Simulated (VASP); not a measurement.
## Initial- and final-state core-level shifts of Al2Pd3

Wanted: the chemical shifts that photoemission would resolve in Al2Pd3.

Main program and level: VASP 6.6.1; PBE; plane waves and PAW (Al, Pd), in the first sound run; inputs show where later runs differ.

## (1) Starting point

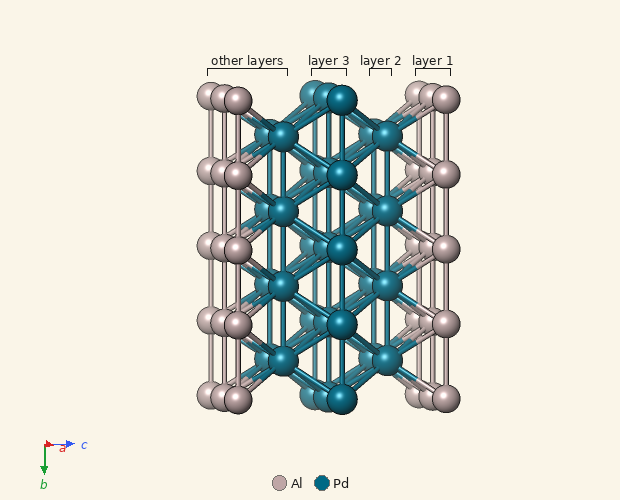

The cell as given, from the side, with the c axis across the page (aluminium light grey, palladium blue). 1×2×1 cells are drawn. Some periodic images of atoms are drawn too.

The cell holds 20 atoms: 8 Al and 12 Pd. Its edges and angles: a = 5.572 Å, b = 5.572 Å, c = 21.880 Å, α = 90.0°, β = 90.0°, γ = 90.0°. It derives from Pd. Overlayer: added Al, how one layer, both faces. Regions: layer 1, 4 atoms (4 Al); layer 2, 4 atoms (4 Pd); layer 3, 4 atoms (4 Pd); other layers, 8 atoms (4 Pd and 4 Al). Vacuum lies along c.

## (2) Relaxation

The free atoms are relaxed first inside the given cell, which is kept (ISIF = 0), since local probes depend on the positions.

Input file INCAR:

```
SYSTEM = Al2Pd3
PREC = Normal
ENCUT = 330
EDIFF = 1E-05
NELM = 100
ISMEAR = 0
SIGMA = 0.1
LREAL = Auto
ALGO = Fast
GGA = PE
NBANDS = 92
LWAVE = .FALSE.
LCHARG = .FALSE.
NCORE = 8
IBRION = 2
NSW = 50
ISIF = 0
EDIFFG = -0.05
```

Input file POSCAR:

```
Al2Pd3
1.0
    5.5720014357      0.0000000000      0.0000000000
    0.0000000000      5.5720014357      0.0000000000
    0.0000000000      0.0000000000     21.8800000000
Al Pd
8 12
Selective dynamics
Direct
    0.0000000000      0.0000000000      0.6800731260  T T T
    0.5000000000      0.0000000000      0.6800731260  T T T
    0.0000000000      0.5000000000      0.6800731260  T T T
    0.5000000000      0.5000000000      0.6800731260  T T T
    0.0000000000      0.0000000000      0.3199268740  T T T
    0.5000000000      0.0000000000      0.3199268740  T T T
    0.0000000000      0.5000000000      0.3199268740  T T T
    0.5000000000      0.5000000000      0.3199268740  T T T
    0.2500000000      0.2500000000      0.5900365630  T T T
    0.7500000000      0.2500000000      0.5900365630  T T T
    0.2500000000      0.7500000000      0.5900365630  T T T
    0.7500000000      0.7500000000      0.5900365630  T T T
    0.0000000000      0.0000000000      0.5000000000  F F F
    0.5000000000      0.0000000000      0.5000000000  F F F
    0.0000000000      0.5000000000      0.5000000000  F F F
    0.5000000000      0.5000000000      0.5000000000  F F F
    0.2500000000      0.2500000000      0.4099634370  T T T
    0.7500000000      0.2500000000      0.4099634370  T T T
    0.2500000000      0.7500000000      0.4099634370  T T T
    0.7500000000      0.7500000000      0.4099634370  T T T
```

Input file KPOINTS:

```
Automatic mesh
0
Gamma
3 3 1
0 0 0
```

PAW data sets: Al and Pd (PBE family, release 64).

Launch:

```bash
> mpirun -np 8 vasp_std
```

What it wrote:

```text
[banner, memory and clock lines left out]
running    8 mpi-ranks, on    1 nodes
 distrk:  each k-point on    8 cores,    1 groups
 distr:  one band on    8 cores,    1 groups

 POSCAR found type information on POSCAR AlPd
 POSCAR found :  2 types and      20 ions
|                                                                             |
|           W    W    AA    RRRRR   N    N  II  N    N   GGGG   !!!           |
|           W    W   A  A   R    R  NN   N  II  NN   N  G    G  !!!           |
|           W    W  A    A  R    R  N N  N  II  N N  N  G       !!!           |
|           W WW W  AAAAAA  RRRRR   N  N N  II  N  N N  G  GGG   !            |
|           WW  WW  A    A  R   R   N   NN  II  N   NN  G    G                |
|           W    W  A    A  R    R  N    N  II  N    N   GGGG   !!!           |
|                                                                             |
|     For optimal performance we recommend to set                             |
|       NCORE = 2 up to number-of-cores-per-socket                            |
|     NCORE specifies how many cores store one orbital (NPAR=cpu/NCORE).      |
|     This setting can greatly improve the performance of VASP for DFT.       |
|     The default, NCORE=1 might be grossly inefficient on modern             |
|     multi-core architectures or massively parallel machines. Do your        |
|     Unfortunately you need to use the default for GW and RPA                |
|     calculations (for HF NCORE is supported but not extensively tested      |
|     yet).                                                                   |
|                                                                             |

 LDA part: xc-table for (Slater+PW92), standard interpolation
 POSCAR, INCAR and KPOINTS ok, starting setup
 FFT: planning ... GRIDC
 FFT: planning ... GRID_SOFT
 FFT: planning ... GRID
 WAVECAR not read
 entering main loop
       N       E                     dE             d eps       ncg     rms          rms(c)
DAV:   1     0.653247780520E+03    0.65325E+03   -0.47573E+04   560   0.918E+02
DAV:   2    -0.494020298834E+02   -0.70265E+03   -0.64592E+03   640   0.224E+02
DAV:   3    -0.973796894691E+02   -0.47978E+02   -0.43884E+02   688   0.524E+01
DAV:   4    -0.989144483500E+02   -0.15348E+01   -0.15237E+01   736   0.994E+00
DAV:   5    -0.989675819766E+02   -0.53134E-01   -0.53057E-01   744   0.180E+00    0.236E+01
RMM:   6    -0.953337275324E+02    0.36339E+01   -0.90933E+00   557   0.104E+01    0.117E+01
RMM:   7    -0.955678656053E+02   -0.23414E+00   -0.45352E+00   558   0.495E+00    0.788E+00
RMM:   8    -0.948773028045E+02    0.69056E+00   -0.28874E+00   558   0.539E+00    0.299E+00
RMM:   9    -0.948880670482E+02   -0.10764E-01   -0.43184E-01   559   0.179E+00    0.220E+00
RMM:  10    -0.947788523149E+02    0.10921E+00   -0.12628E-01   559   0.119E+00    0.416E-01
RMM:  11    -0.947794684307E+02   -0.61612E-03   -0.22931E-02   564   0.328E-01    0.274E-01
RMM:  12    -0.947786014425E+02    0.86699E-03   -0.42706E-03   563   0.176E-01    0.793E-02
RMM:  13    -0.947784904185E+02    0.11102E-03   -0.14350E-03   577   0.101E-01    0.633E-02
RMM:  14    -0.947780570476E+02    0.43337E-03   -0.94000E-04   572   0.581E-02    0.366E-02
RMM:  15    -0.947781190646E+02   -0.62017E-04   -0.18313E-04   568   0.336E-02    0.275E-02
RMM:  16    -0.947784882895E+02   -0.36922E-03   -0.17260E-04   469   0.233E-02    0.140E-02
RMM:  17    -0.947785896411E+02   -0.10135E-03   -0.66167E-05   416   0.169E-02    0.109E-02
RMM:  18    -0.947790695907E+02   -0.47995E-03   -0.41935E-05   378   0.141E-02    0.720E-03
RMM:  19    -0.947791550943E+02   -0.85504E-04   -0.68541E-06   323   0.616E-03    0.581E-03
RMM:  20    -0.947792352381E+02   -0.80144E-04   -0.77193E-06   310   0.513E-03    0.255E-03
RMM:  21    -0.947792426375E+02   -0.73993E-05   -0.12790E-06   156   0.282E-03
   1 F= -.94779243E+02 E0= -.94742664E+02  d E =-.947792E+02
 curvature:   0.00 expect dE= 0.000E+00 dE for cont linesearch  0.000E+00
 trial: gam= 0.00000 g(F)=  0.107E+01 g(S)=  0.000E+00 ort = 0.000E+00 (trialstep = 0.100E+01)
 search vector abs. value=  0.107E+01
 bond charge predicted
       N       E                     dE             d eps       ncg     rms          rms(c)
DAV:   1    -0.954586356024E+02   -0.67940E+00   -0.19813E+02   568   0.380E+01    0.179E+00
RMM:   2    -0.956402774501E+02   -0.18164E+00   -0.22880E+00   558   0.558E+00    0.100E+00
RMM:   3    -0.956740305683E+02   -0.33753E-01   -0.45298E-01   579   0.229E+00    0.992E-01
RMM:   4    -0.956716998845E+02    0.23307E-02   -0.99047E-02   585   0.101E+00    0.560E-01
RMM:   5    -0.956684035651E+02    0.32963E-02   -0.20578E-02   569   0.491E-01    0.459E-01
RMM:   6    -0.956658037356E+02    0.25998E-02   -0.14687E-02   558   0.411E-01    0.117E-01
RMM:   7    -0.956654505118E+02    0.35322E-03   -0.16576E-03   566   0.144E-01    0.534E-02
RMM:   8    -0.956653895547E+02    0.60957E-04   -0.82314E-04   565   0.775E-02    0.269E-02
RMM:   9    -0.956653880077E+02    0.15470E-05   -0.14596E-04   561   0.387E-02    0.109E-02
RMM:  10    -0.956653947810E+02   -0.67733E-05   -0.41481E-05   409   0.177E-02
   2 F= -.95665395E+02 E0= -.95630978E+02  d E =-.886152E+00
[...]
3 F= -.96178988E+02 E0= -.96142489E+02  d E =-.139975E+01
[...]
4 F= -.96190134E+02 E0= -.96152436E+02  d E =-.141089E+01
[...]
5 F= -.96189707E+02 E0= -.96152250E+02  d E =-.141046E+01
[...]
6 F= -.96212791E+02 E0= -.96175193E+02  d E =-.230843E-01
[...]
7 F= -.96268887E+02 E0= -.96231474E+02  d E =-.791806E-01
 curvature:  -3.83 expect dE=-0.259E-01 dE for cont linesearch -0.250E-01
 ZBRENT: increasing intervall
 opt :  12.8893  next Energy=   -96.298338 (dE=-0.109E+00)
 bond charge predicted
       N       E                     dE             d eps       ncg     rms          rms(c)
DAV:   1    -0.962285662351E+02    0.40316E-01   -0.76518E+01   552   0.237E+01    0.155E+00
RMM:   2    -0.963194894629E+02   -0.90923E-01   -0.94345E-01   555   0.368E+00    0.106E+00
RMM:   3    -0.963206524168E+02   -0.11630E-02   -0.22075E-01   582   0.162E+00    0.748E-01
RMM:   4    -0.963165112994E+02    0.41411E-02   -0.38209E-02   578   0.673E-01    0.379E-01
RMM:   5    -0.963155691622E+02    0.94214E-03   -0.10656E-02   566   0.355E-01    0.261E-01
RMM:   6    -0.963145468825E+02    0.10223E-02   -0.31167E-03   561   0.205E-01    0.632E-02
RMM:   7    -0.963145941644E+02   -0.47282E-04   -0.68787E-04   593   0.862E-02    0.265E-02
RMM:   8    -0.963146093631E+02   -0.15199E-04   -0.11757E-04   534   0.327E-02    0.126E-02
RMM:   9    -0.963146238601E+02   -0.14497E-04   -0.26429E-05   360   0.153E-02    0.395E-03
RMM:  10    -0.963146302326E+02   -0.63724E-05   -0.61048E-06   321   0.785E-03
   8 F= -.96314630E+02 E0= -.96280665E+02  d E =-.124923E+00
 curvature:  -4.52 expect dE=-0.519E-02 dE for cont linesearch -0.389E-05
 trial: gam= 0.07686 g(F)=  0.115E-02 g(S)=  0.000E+00 ort =-0.124E-03 (trialstep = 0.361E+01)
 search vector abs. value=  0.123E-02
 reached required accuracy - stopping structural energy minimisation
```

Wall time 26 s (8 MPI ranks of AMD EPYC 9R45, shared host); peak memory 0.89 GiB; 3.3 min of CPU time.

Lines that name or quote the potential files are left out of all logs, and their timing lines are given in words.

OUTCAR, selected parts (step 2):

```text
ion  position               nearest neighbor table
   1  0.000  0.000  0.680-   9 2.79  10 2.79  11 2.79  12 2.79   2 2.79   3 2.79   3 2.79   2 2.79

  LATTYP: Found a simple tetragonal cell.
 ALAT       =     5.5720014357
 C/A-ratio  =     3.9267757291

 Subroutine GETGRP returns: Found 16 space group operations
 (whereof 16 operations were pure point group operations)

The static configuration has the point symmetry D_4h.

 Found      3 irreducible k-points:

   k-points           NKPTS =      3   k-points in BZ     NKDIM =      3   number of bands    NBANDS=     92

   dimension x,y,z NGX =    28 NGY =   28 NGZ =   98
   dimension x,y,z NGXF=    56 NGYF=   56 NGZF=  196

   ENCUT  =  330.0 eV  24.25 Ry    4.92 a.u.   8.25  8.25 32.41*2*pi/ulx,y,z

   NELECT =     144.0000    total number of electrons

 k-points in reciprocal lattice and weights: Automatic mesh
   0.00000000  0.00000000  0.00000000       0.111
   0.33333333  0.00000000  0.00000000       0.444
   0.33333333  0.33333333  0.00000000       0.444

 average (electrostatic) potential at core
       1 -78.9602       2 -78.9602       3 -78.9602       4 -78.9602       5 -78.9602
       6 -78.9602       7 -78.9602       8 -78.9602       9 -79.0845      10 -79.0845
      11 -79.0845      12 -79.0845      13 -78.1392      14 -78.1392      15 -78.1392
      16 -78.1392      17 -79.0845      18 -79.0845      19 -79.0845      20 -79.0845

 E-fermi :   1.7260

 k-point     1 :       0.0000    0.0000    0.0000
  band No.  band energies     occupation
    ...
     68       1.3668      2.00000
     69       1.3668      2.00000
     70       1.4543      1.99988
     71       1.5903      1.94502
     72       1.5903      1.94502
     73       2.2337      0.00000
     74       2.3372      0.00000
     75       2.3372      0.00000
     76       2.3987      0.00000
     77       2.3987      0.00000
    ...

 k-point     2 :       0.3333    0.0000    0.0000
  band No.  band energies     occupation
    ...
     69       1.4629      1.99980
     70       1.5887      1.94776
     71       1.6497      1.71937
     72       1.6969      1.31950
     73       1.7223      1.04105
     74       2.0079      0.00007
     75       2.1995      0.00000
     76       2.2943      0.00000
     77       2.3203      0.00000
     78       2.3484      0.00000
    ...

 k-point     3 :       0.3333    0.3333    0.0000
  band No.  band energies     occupation
    ...
     68       0.9676      2.00000
     69       0.9676      2.00000
     70       1.2514      2.00000
     71       1.2514      2.00000
     72       1.2861      2.00000
     73       2.1786      0.00000
     74       2.1786      0.00000
     75       2.4573      0.00000
     76       2.5278      0.00000
     77       3.1028      0.00000
    ...

  energy-cutoff  :      330.00
  volume of cell :      679.31
      direct lattice vectors                 reciprocal lattice vectors
     5.572001436  0.000000000  0.000000000     0.179468726  0.000000000  0.000000000
     0.000000000  5.572001436  0.000000000     0.000000000  0.179468726  0.000000000
     0.000000000  0.000000000 21.880000000     0.000000000  0.000000000  0.045703839

 POSITION                                       TOTAL-FORCE (eV/Angst)
 -----------------------------------------------------------------------------------
      5.57200      0.00000     14.64429         0.000000     -0.000000      0.028549
      2.78600      0.00000     14.64429         0.000000     -0.000000      0.028549
      5.57200      2.78600     14.64429        -0.000000     -0.000000      0.028549
      2.78600      2.78600     14.64429         0.000000     -0.000000      0.028549
      0.00000      5.57200      7.23571         0.000000     -0.000000     -0.028549
      2.78600      0.00000      7.23571         0.000000     -0.000000     -0.028549
      0.00000      2.78600      7.23571         0.000000     -0.000000     -0.028549
      2.78600      2.78600      7.23571        -0.000000     -0.000000     -0.028549
      1.39300      1.39300     12.99898         0.000000      0.000000     -0.046452
      4.17900      1.39300     12.99898        -0.000000      0.000000     -0.046452
      1.39300      4.17900     12.99898        -0.000000      0.000000     -0.046452
      4.17900      4.17900     12.99898         0.000000      0.000000     -0.046452
      0.00000      0.00000     10.94000         0.000000     -0.000000      0.000000
      2.78600      0.00000     10.94000         0.000000     -0.000000      0.000000
      0.00000      2.78600     10.94000         0.000000     -0.000000      0.000000
      2.78600      2.78600     10.94000        -0.000000     -0.000000      0.000000
      1.39300      1.39300      8.88102         0.000000     -0.000000      0.046452
      4.17900      1.39300      8.88102        -0.000000     -0.000000      0.046452
      1.39300      4.17900      8.88102         0.000000      0.000000      0.046452
      4.17900      4.17900      8.88102         0.000000      0.000000      0.046452
 -----------------------------------------------------------------------------------
    total drift:                                0.000000      0.000000      0.000000

  FREE ENERGIE OF THE ION-ELECTRON SYSTEM (eV)
  ---------------------------------------------------
  free  energy   TOTEN  =       -96.3146302326 eV

  energy  without entropy=      -96.2466999468  energy(sigma->0) =      -96.28066509

 reached required accuracy - stopping structural energy minimisation
```

CONTCAR:

```
Al2Pd3
   1.00000000000000
     5.5720014356999998    0.0000000000000000    0.0000000000000000
     0.0000000000000000    5.5720014356999998    0.0000000000000000
     0.0000000000000000    0.0000000000000000   21.8799999999999990
  Al              Pd
     8    12
Selective dynamics
Direct
     1.0000000000000000    0.0000000000000000    0.6693000763958539   T   T   T
     0.5000000000000000    0.0000000000000000    0.6693000763958539   T   T   T
     1.0000000000000000    0.5000000000000000    0.6693000763958539   T   T   T
     0.5000000000000000    0.5000000000000000    0.6693000763958539   T   T   T
     0.0000000000000000    1.0000000000000000    0.3306999236041461   T   T   T
     0.5000000000000000    0.0000000000000000    0.3306999236041461   T   T   T
     0.0000000000000000    0.5000000000000000    0.3306999236041461   T   T   T
     0.5000000000000000    0.5000000000000000    0.3306999236041461   T   T   T
     0.2500000000000000    0.2500000000000000    0.5941031736460597   T   T   T
     0.7500000000000000    0.2500000000000000    0.5941031736460597   T   T   T
     0.2500000000000000    0.7500000000000000    0.5941031736460597   T   T   T
     0.7500000000000000    0.7500000000000000    0.5941031736460597   T   T   T
     0.0000000000000000    0.0000000000000000    0.5000000000000000   F   F   F
     0.5000000000000000    0.0000000000000000    0.5000000000000000   F   F   F
     0.0000000000000000    0.5000000000000000    0.5000000000000000   F   F   F
     0.5000000000000000    0.5000000000000000    0.5000000000000000   F   F   F
     0.2500000000000000    0.2500000000000000    0.4058968263539403   T   T   T
     0.7500000000000000    0.2500000000000000    0.4058968263539403   T   T   T
     0.2500000000000000    0.7500000000000000    0.4058968263539403   T   T   T
     0.7500000000000000    0.7500000000000000    0.4058968263539403   T   T   T
```

The run keeps the 16 symmetry operations of its start, so it cannot find a distortion of lower symmetry.

Relaxation path:

```csv
step,energy less that of the first step (eV),largest force (eV/Å)
1,0.0000,1.3227
2,-0.8862,0.7534
3,-1.3997,0.2706
4,-1.4109,0.1789
5,-1.4105,0.1900
6,-1.4335,0.1875
7,-1.4896,0.0998
8,-1.5354,0.0465
```

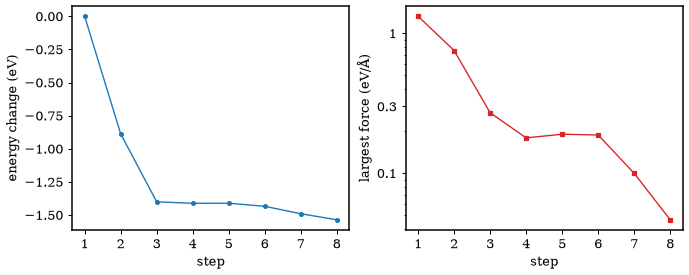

Energy and largest force along the relaxation.

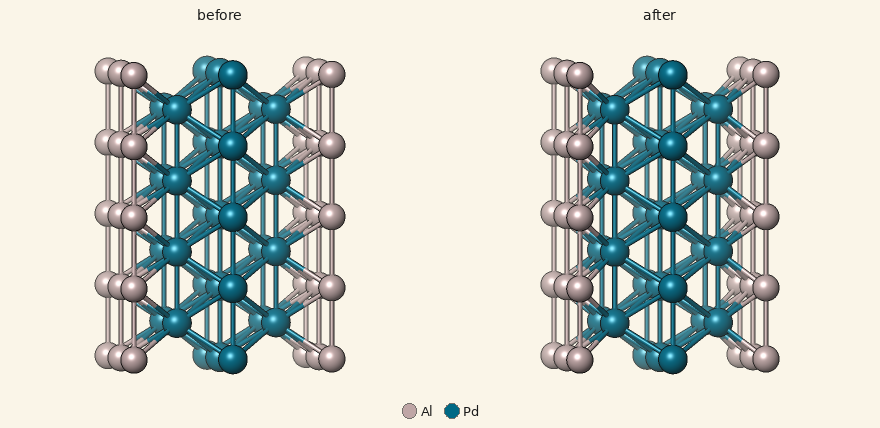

Before and after, at one scale.

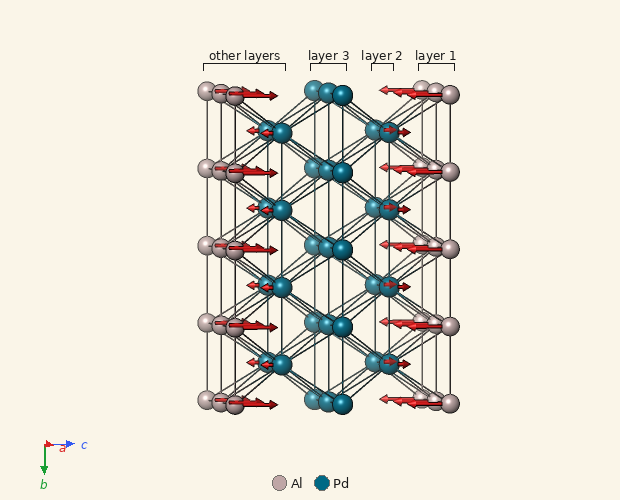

Displacements in the relaxation, exaggerated; the longest in the cell stands for 0.24 Å. 1×2×1 cells are drawn. Some periodic images of atoms are drawn too.

The atoms that moved most (Å):

```csv
atom,dx,dy,dz,length
Al1,0.000,0.000,-0.236,0.236
Al2,0.000,0.000,-0.236,0.236
Al3,0.000,0.000,-0.236,0.236
Al4,0.000,0.000,-0.236,0.236
Al5,0.000,0.000,0.236,0.236
Al6,0.000,0.000,0.236,0.236
Al7,0.000,0.000,0.236,0.236
Al8,0.000,0.000,0.236,0.236
```

Final coordinates:

```xyz
20
Lattice="5.5720 0.0000 0.0000 0.0000 5.5720 0.0000 0.0000 0.0000 21.8800" Properties=species:S:1:pos:R:3
Al    0.0000    0.0000   14.6443
Al    2.7860    0.0000   14.6443
Al    0.0000    2.7860   14.6443
Al    2.7860    2.7860   14.6443
Al    0.0000    0.0000    7.2357
Al    2.7860    0.0000    7.2357
Al    0.0000    2.7860    7.2357
Al    2.7860    2.7860    7.2357
Pd    1.3930    1.3930   12.9990
Pd    4.1790    1.3930   12.9990
Pd    1.3930    4.1790   12.9990
Pd    4.1790    4.1790   12.9990
Pd    0.0000    0.0000   10.9400
Pd    2.7860    0.0000   10.9400
Pd    0.0000    2.7860   10.9400
Pd    2.7860    2.7860   10.9400
Pd    1.3930    1.3930    8.8810
Pd    4.1790    1.3930    8.8810
Pd    1.3930    4.1790    8.8810
Pd    4.1790    4.1790    8.8810
```

Numbers from this step:

```yaml
free_energy_toten: -96.3146 eV
energy_at_zero_smearing: -96.2807 eV
fermi_energy: 1.726 eV
```

The forces on the free atoms are under 0.05 eV/Å.

(Part 1 of 3 ends here.)

[Lines on the potential files, build, host, timing and source positions are cut from VASP's logs without a mark.]

[Logs are printed without paths, hosts, clocks, repeated set-up lines and the standing remarks that a program may print on its own settings, such as how far it seeks lower states.]

[Hosts, paths, dates, database ids (printed as entryN), source tags and the programs' standing remarks are cut or masked in the printed files.]
